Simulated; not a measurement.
**Se: single-point calculation**

System: Se (Im-3m, 1 atom in the cell).
Method: DFT, PBEsol, PAW with the program's default frozen-core files, scalar-relativistic, no spin polarisation.

Its volume is 0.43 times that of the source entry. It belongs to a series of runs on one base structure; here: volume scaled by 0.429, to set the pressure. Figures and captions count atoms from 1; the log counts them from 0 in places.

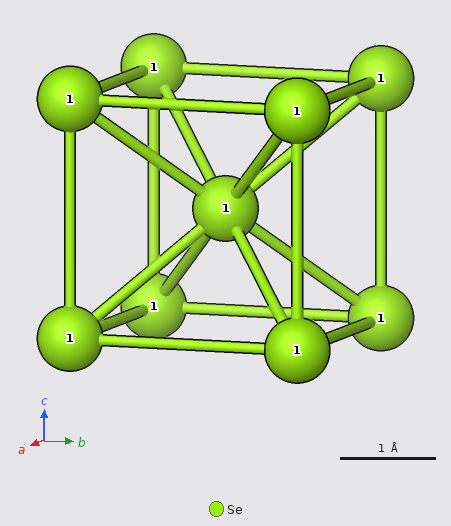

*The structure as given in the input (ball-and-stick view of the cell 2 times as large as that of the calculation, set on its symmetry axes, seen slightly off an axis; atoms are numbered from 1 in the order of the input). An atom can appear more than once, as a periodic image.*

Near neighbours in the periodic cell (some may lie outside the picture): Se has 14 Se at 2.21 to 2.55 Å.

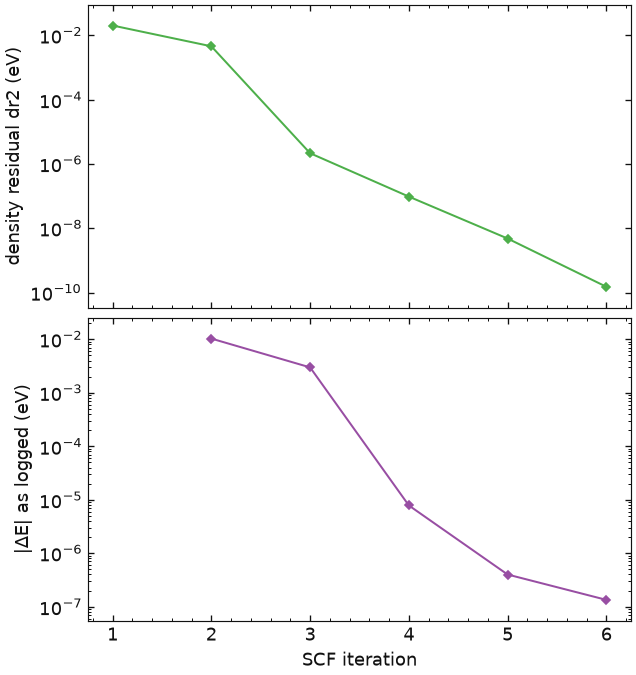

*Convergence of the self-consistent field: density residual dr2 and size of the energy change against the SCF iteration.*

The residual falls at every step.

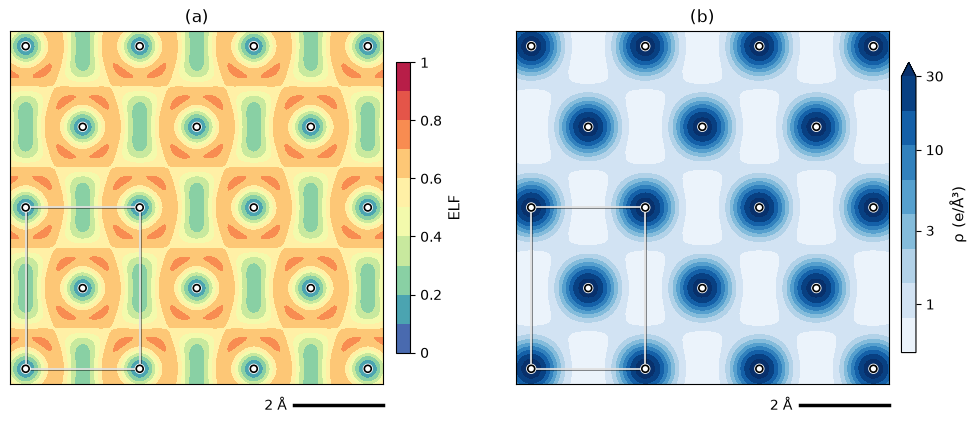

*(a) electron localisation function; (b) valence charge density (pseudo) on the (11̄0) plane of the conventional cell. Circles mark the nuclei in the plane (Se).*

The section cuts through Se sites. Se–Se (2.21 Å): ρ is about 0.9 e/Å³ halfway; the ELF peaks at about 0.70 between the atoms. Se–Se (2.55 Å): ρ is about 0.49 e/Å³ halfway; the ELF peaks at about 0.70 between the atoms. Away from the nuclei the density in this plane falls to 0.49 e/Å³ at its lowest. In a PAW calculation such maps are meaningful between the atoms, not at the nuclei.

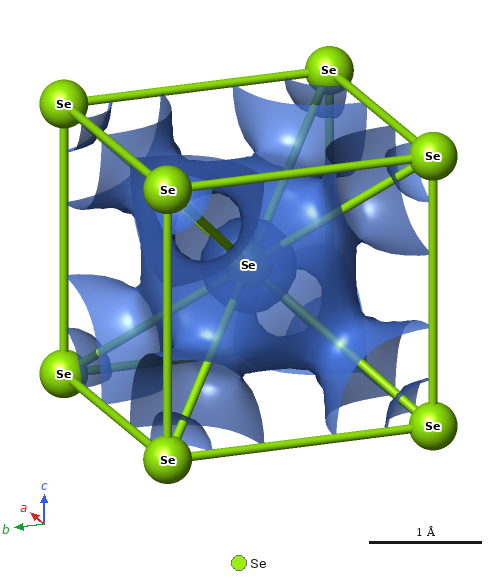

*Isosurface of the ELF at 0.5 (blue), seen at an oblique angle. Core shells and regions of very low density are left out. Sticks mark near contacts. The outline is the cell set on symmetry axes.*

Along the contacts the grid gives the following. Se–Se (2.21 Å): the ELF peaks at about 0.70 between the atoms. Se–Se (2.55 Å): the ELF peaks at about 0.70 between the atoms.

The input and output of the run follow.

Input file
```yaml
crystal:
  lattice:
    - [-1.274118171, 1.274118171, 1.274118171]
    - [1.274118171, -1.274118171, 1.274118171]
    - [1.274118171, 1.274118171, -1.274118171]
  atoms:
    - { symbol: Se, position: [0.0, 0.0, 0.0] }
kpoints:
  mp_grid: { grid: [20, 20, 20] }
scf:
  occupations: { method: fermi_dirac, width: 0.05 }
hamiltonian:
  xc: pbesol
  pseudopotentials: { kind: paw }
output:
  forces: true
  stress: true
  eigenvalues: true
  write_density: true
  write_potential: true
  elf: true
  volumetric_format: npy
```

Launch command:
```bash
dft run input.yaml --threads 1 --pin off --max-ram 3584MiB --backend cpu --events-out ev --progress --plain --runs-dir out
```

What the program printed
```
Engine: dft, aarch64-unknown-linux-gnu
Pseudopotentials: kind: paw
Pseudopotential: Se, paw, valence charge 16, recommended cutoff 420 eV (normal), Se.paw
Functional definition: PBEsol
  exchange = pbesol_x
  correlation = pbesol_c
Crystal: 1 atoms, lattice volume = 8.273 Å³
Basis set: ecut = 420 eV, 177 PW (Γ), exchange–correlation on 30×30×30 points (8 copies of the dense FFT grid, shifted against one another)
Bands: 12, of which v1, the nominal top of the filled ones, is band 8 counted from 1 (7 counted from 0)
Symmetry: 48 space group operations
Space group: Im-3m (ITA 229), of the structure as read, at distance tolerance 2.0e-5 Å
k-points: 256 of 8000
Non-local potential: Se, projectors of the file, l = 0: 2, l = 1: 2, l = 2: 3, l = 3: 1
PAW form: soft (Blöchl's): semilocal exchange-correlation on the pseudo side does not see the compensation charge
PAW frozen core: Se, regenerated for the run's functional, and the local potential with it (the file was generated under x = pbe(κ = 0.804, μ = 0.2195149727645171), c = pbe(β = 0.06672455060314922))
PAW one-centre angular grid: Se, 590 points (default); XC on 64 Gauss nodes
Initial density: superposition of atomic densities (neutral atoms: chi_scale 0, normalization atom), corrected by the library's trained network
Initial wavefunctions: pseudopotential atomic-orbital guess
Functional: x = pbesol(κ = 0.804, μ = 0.12345679012345678), c = pbesol(β = 0.046)
SCF iter   1: F=—  HF=-5416.401689 eV  |F-HF|=—  |Δ(HF+E_count)|=         —  Δρ=3.40e-2  dr2=2.03e-2  ethr=1.77e-3  ⟨swp⟩=6.1  Hψ=19248  notcnv=0
preconditioner: auto → none  [metal: Δε(μ)=0.022 eV  Ē_g=48.305 eV  σ=0.050 eV  W_gap=0.11  n_scr=0 (ndim 8)  ℏωp=51.6 eV  f_vac=0.000  D(μ)=0.32/eV (n_scr^D=0)]
SCF iter   2: F=—  HF=-5416.391411 eV  |F-HF|=—  |Δ(HF+E_count)|=   1.03e-2  Δρ=1.63e-2  dr2=4.58e-3  ethr=1.27e-4  ⟨swp⟩=2.1  Hψ=6129  notcnv=0  defer=45
SCF iter   3: F=—  HF=-5416.388429 eV  |F-HF|=—  |Δ(HF+E_count)|=   2.98e-3  Δρ=2.76e-4  dr2=2.16e-6  ethr=2.86e-5  ⟨swp⟩=2.2  Hψ=4122  notcnv=0  defer=45
SCF iter   4: F=—  HF=-5416.388436 eV  |F-HF|=—  |Δ(HF+E_count)|=   7.81e-6  Δρ=6.77e-5  dr2=9.65e-8  ethr=1.35e-8  ⟨swp⟩=2.9  Hψ=6276  notcnv=0  defer=45
SCF iter   5: F=—  HF=-5416.388436 eV  |F-HF|=—  |Δ(HF+E_count)|=   3.99e-7  Δρ=1.95e-5  dr2=4.79e-9  ethr=6.03e-10  ⟨swp⟩=2.0  Hψ=5128  notcnv=0  defer=45
SCF iter   6: F=-5416.388436 eV  HF=-5416.388436 eV  |F-HF|=1.84e-10  |Δ(HF+E_count)|=   1.34e-7  Δρ=1.97e-6  dr2=1.51e-10  ethr=2.99e-11  ⟨swp⟩=9.2  Hψ=21717  notcnv=0
SCF 1 converged in 6 iterations: F = -5416.388436 eV  dr2 = 1.51e-10
  Residual-converged pass: ⟨swp⟩=1.0  Hψ=4099  notcnv=0  max |occ|·‖R‖ = 7.0e-9 eV (tolerance 1.0e-8 eV)  dr2=1.51e-10  dr2_onsite=3.05e-10  max |Δocc| = 1.2e-10
  greatest PAW one-centre occupation: 1.000 electrons in one spin orbital (limit 2), on the Se atom at site 0 (counted from 0), in its partial waves of l = 2
SCF converged after 6 iterations
Free energy (F): -5416.388436 eV
Harris-Foulkes:  -5416.388436 eV  (|F-HF|=1.84e-10)
Internal energy: -5416.385841 eV  (E = F + TS)
E sigma→0 (E₀):  -5416.387138 eV
Entropy (-TS):   -0.002595 eV (-2.595 meV/atom)
Fermi energy:    35.546787 eV
--- Per-component energies (eV) ---
  E_band       = -12.859635
  E_kinetic    = 148.763774
  E_local      = -1046.152489  (includes V_loc(G=0)·N_el)
  E_nonlocal   = -588.260160
  E_hartree    = 684.874595
  E_xc         = -115.545037
  E_vxc        = -113.927476  (∫ρ·V_xc dr)
  E_paw        = -1868.795079  (= ΣΔE_a)
  E_vpaw       = 216.968631  (= ΣTr[D̂ρ^β])
  E_aug_tail   = -0.000527  (compensation charges beyond the density's cutoff)
  E_ewald      = -2632.279369
  E_core_change = 1.008450  (= ΣΔE_core)
  E_smearing   = -0.002595  (= −TS)
  E_closure    = 0.000000  (closes the sum)
  Σ components = -5416.388436   (vs F -5416.388436, Δ=0.00e0)
--- Forces (eV/Å), atoms counted from 1 ---
  atom   1  Se     0.00000000    -0.00000000    -0.00000000
  max |Σ_I F_I| component: 1.38e-31 eV/Å
--- Stress (GPa, compression-positive) ---
      450.106164      -0.000000       0.000000
        0.000000     450.106164       0.000000
       -0.000000      -0.000000     450.106164
  P = ⅓ Tr σ = 450.1062 GPa (4501.062 kbar)
--- Band table (eV; the first three rows and the last of 256) ---
  k-point 0: bands = ["-15.6608", "-15.6608", "-15.6608", "-15.4230", "-15.4230", "5.8888", "46.9791", "46.9791", "46.9791", "51.3791", "51.3791", "51.3791"]
  k-point 1: bands = ["-15.6629", "-15.6580", "-15.6514", "-15.4253", "-15.4232", "6.0067", "45.5693", "46.0615", "46.7338", "50.3539", "50.9382", "52.4907"]
  k-point 2: bands = ["-15.6690", "-15.6503", "-15.6243", "-15.4318", "-15.4238", "6.3607", "42.5209", "44.3928", "46.0307", "48.7790", "49.8072", "52.7234"]
  k-point 255: bands = ["-15.7189", "-15.7189", "-15.3078", "-15.3078", "-15.3078", "27.0508", "27.0508", "27.0508", "30.1261", "33.3493", "33.3493", "69.1721"]
```

File rho_z.tsv
```
# z_ang	rho[e/angstrom^3]
# format = dft-planar-average/11
# lattice	-1.274118171	1.274118171	1.274118171
# lattice	1.274118171	-1.274118171	1.274118171
# lattice	1.274118171	1.274118171	-1.274118171
# sites	1
# site	34	0.000000000	0.000000000	0.000000000
0.000000	4.292791e0
0.147122	3.874661e0
0.294245	2.911453e0
0.441367	1.944172e0
0.588490	1.278148e0
0.735612	9.144877e-1
0.882735	7.464593e-1
1.029857	6.883685e-1
1.176980	6.883685e-1
1.324102	7.464593e-1
1.471225	9.144877e-1
1.618347	1.278148e0
1.765470	1.944172e0
1.912592	2.911453e0
2.059715	3.874661e0
```

File v_z.tsv
```
# z_ang	v_es[eV]	v_tot[eV]
# format = dft-planar-average/11
# xc	pbesol
# density_cutoff_ev	1680
# datasets	Se=:simpson_from_first_knot:soft:shift=-935943
# lattice	-1.274118171	1.274118171	1.274118171
# lattice	1.274118171	-1.274118171	1.274118171
# lattice	1.274118171	1.274118171	-1.274118171
# sites	1
# site	34	0.000000000	0.000000000	0.000000000
0.000000	1.842283e1	1.240955e0
0.147122	1.844448e1	1.421588e0
0.294245	1.853665e1	1.957421e0
0.441367	1.875211e1	2.805028e0
0.588490	1.920965e1	3.934702e0
0.735612	2.009995e1	5.388445e0
0.882735	2.149846e1	7.173325e0
1.029857	2.273441e1	8.610622e0
1.176980	2.273441e1	8.610622e0
1.324102	2.149846e1	7.173325e0
1.471225	2.009995e1	5.388445e0
1.618347	1.920965e1	3.934702e0
1.765470	1.875211e1	2.805028e0
1.912592	1.853665e1	1.957421e0
2.059715	1.844448e1	1.421588e0
```

Key numbers

| quantity | value |
| --- | --- |
| outcome | converged |
| space group (tolerance 0.01 Å) | Im-3m (229) |
| electrons treated | 16 |
| free energy | −5416.3884 eV |
| Fermi energy | 35.547 eV |
| pressure | 450.11 GPa |
| largest force (length of the vector) | under 0.001 eV/Å |
| hardware | 1 thread of Arm Neoverse V2, 112 GiB of memory available, shared host |
| wall time | 2.6 s |
| peak memory | 0.29 GiB |

The cell is under a pressure of 450 GPa at this level, so it is not at its equilibrium volume.
